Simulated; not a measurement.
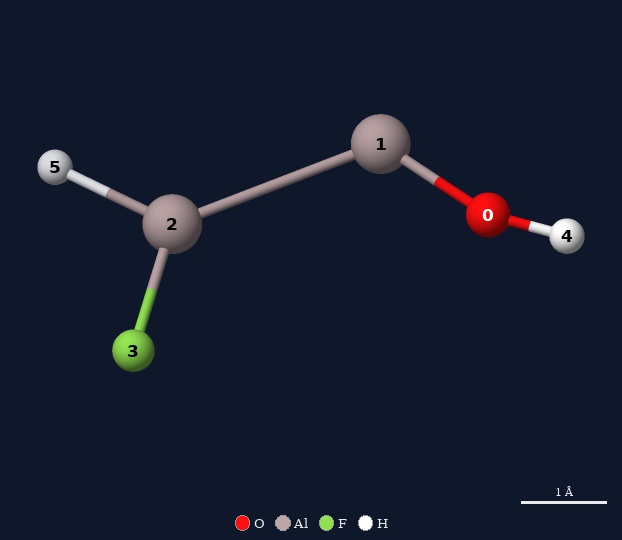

The picture shows the input geometry. Atoms are numbered from 0, in the order of the input.

Input file:

```yaml
crystal:
  periodic: [false, false, false]
  atoms:
    - {symbol: O, position_ang: [0.470226, -1.486968, -2.189042]}
    - {symbol: Al, position_ang: [0.792000, -0.265059, -1.151613]}
    - {symbol: Al, position_ang: [-0.687509, 0.215035, 0.982916]}
    - {symbol: F, position_ang: [-2.039263, -0.677780, 1.449931]}
    - {symbol: H, position_ang: [0.490451, -1.975503, -3.026792]}
    - {symbol: H, position_ang: [-0.537760, 1.382166, 2.120555]}
basis:
  gaussian: {orbitals: def2-SVPD}
total_charge: -1
hamiltonian: {xc: pbe, dispersion: d4}
relax: {f_tol: 0.03, max_steps: 250}
```

It was started with:

```sh
dft run in.yaml --threads 2 --pin off --events-out ev --progress --plain --max-ram 4352MiB
```

Result (its end):

```
mean field -17974.41517782 eV, -660.5475742887 hartree, gradient 1.4e-5 eV, S^2 0.000000; 1 other end points of the search recorded, 0 dependent functions left out
the calculation of the forces begins
reference -17974.41523170 eV, -660.5475762688 hartree; 23, 23 occupied and 87, 87 virtual orbitals, 956 factors
Total energy: -17974.53152632 eV, -660.5518500170 hartree
Atom 0 at     0.196939    -1.190565    -2.518704 Å, force     0.009255     0.001098     0.018323 eV/Å
Atom 1 at     0.771414    -1.001363    -0.808067 Å, force    -0.003441    -0.001024    -0.012028 eV/Å
Atom 2 at    -1.027903     0.207230     0.834044 Å, force     0.002092     0.009576    -0.002216 eV/Å
Atom 3 at    -1.806429    -0.781239     2.071529 Å, force    -0.003387    -0.003489     0.005983 eV/Å
Atom 4 at     0.877705    -1.603436    -3.075106 Å, force    -0.003594     0.000507    -0.005265 eV/Å
Atom 5 at    -0.523582     1.561264     1.682258 Å, force    -0.000926    -0.006667    -0.004798 eV/Å
Dipole moment:    -0.052304    -0.138647    -0.383098 e Å
```

Cost: the run behind this (6 atoms in its input) took 38 s (wall time) on 2 threads of Arm Neoverse V2. The host was shared with other jobs. The program was a development build.
